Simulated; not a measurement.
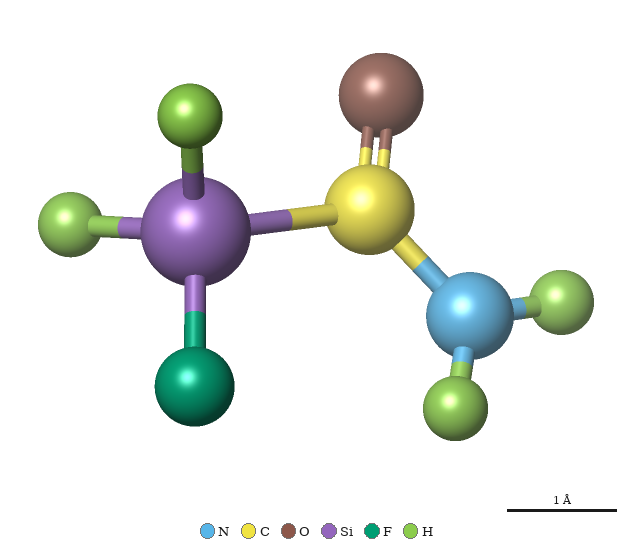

The picture shows the input geometry.

Input:

```yaml
crystal:
  periodic: [false, false, false]
  atoms:
    - {symbol: N, position_ang: [-0.102625, 0.776478, 1.347249]}
    - {symbol: C, position_ang: [0.598505, 0.010225, 0.487003]}
    - {symbol: O, position_ang: [1.740508, -0.367232, 0.686867]}
    - {symbol: Si, position_ang: [-0.172264, -0.556107, -1.157367]}
    - {symbol: F, position_ang: [-1.671124, 0.010988, -1.288840]}
    - {symbol: H, position_ang: [0.322695, 1.067190, 2.214450]}
    - {symbol: H, position_ang: [-1.042695, 1.063731, 1.139336]}
    - {symbol: H, position_ang: [0.637226, -0.017972, -2.271301]}
    - {symbol: H, position_ang: [-0.221627, -2.033603, -1.174698]}
basis:
  gaussian: {orbitals: def2-SVP}
hamiltonian: {xc: {name: r2SCAN}}
md: {timestep: 1 fs, n_steps: 50, ensemble: nvt_langevin, temperature: 500, initial_velocities: maxwell_boltzmann, friction: 0.01, seed: 40}
```

It was started with:

```sh
dft run in.yaml --threads 2 --pin off --events-out ev --progress --plain --max-ram 4352MiB
```

Result (its end):

```
mean field -15222.76512551 eV, -559.4263000017 hartree, gradient 2.6e-5 eV, S^2 0.000000; 1 other end points of the search recorded, 0 dependent functions left out
the calculation of the forces begins
reference -15222.76513427 eV, -559.4263003237 hartree; 24, 24 occupied and 70, 70 virtual orbitals, 1049 factors
md step    50: t =    50.00 fs  T =   429.8 K  F+E_penalty+E_count = -15222.76512551 eV  E_kin = 0.500014 eV  (30 SCF iters)
Total energy: -15222.76513427 eV, -559.4263003237 hartree
Atom 0 at    -0.126827     0.349323     1.604669 Å, force    -1.686370     0.594470    -0.745693 eV/Å
Atom 1 at     0.549420    -0.124586     0.525992 Å, force     2.013972     0.064541     1.051047 eV/Å
Atom 2 at     1.775040    -0.372782     0.620686 Å, force    -1.818054    -0.025344    -0.687705 eV/Å
Atom 3 at    -0.194583    -0.498285    -1.187613 Å, force    -0.649503     1.185493    -0.539553 eV/Å
Atom 4 at    -1.758225     0.053410    -1.462600 Å, force     1.219514    -0.494528     0.448884 eV/Å
Atom 5 at     0.413818     0.549801     2.443466 Å, force    -0.042332     0.094019    -0.010469 eV/Å
Atom 6 at    -1.064474     0.803216     1.466185 Å, force     1.244774    -0.701964     0.378071 eV/Å
Atom 7 at     0.693939     0.227174    -2.153784 Å, force    -0.200677    -0.154543     0.158923 eV/Å
Atom 8 at    -0.146776    -1.940581    -1.378120 Å, force    -0.081324    -0.562142    -0.053504 eV/Å
Dipole moment:    -0.377269     0.207774     0.321352 e Å
```

The calculation finished and met its thresholds.

The run behind this (9 atoms in its input) took 2.8 min of wall time on 2 threads of Arm Neoverse V1. The host was shared with other jobs. The program was a development build.
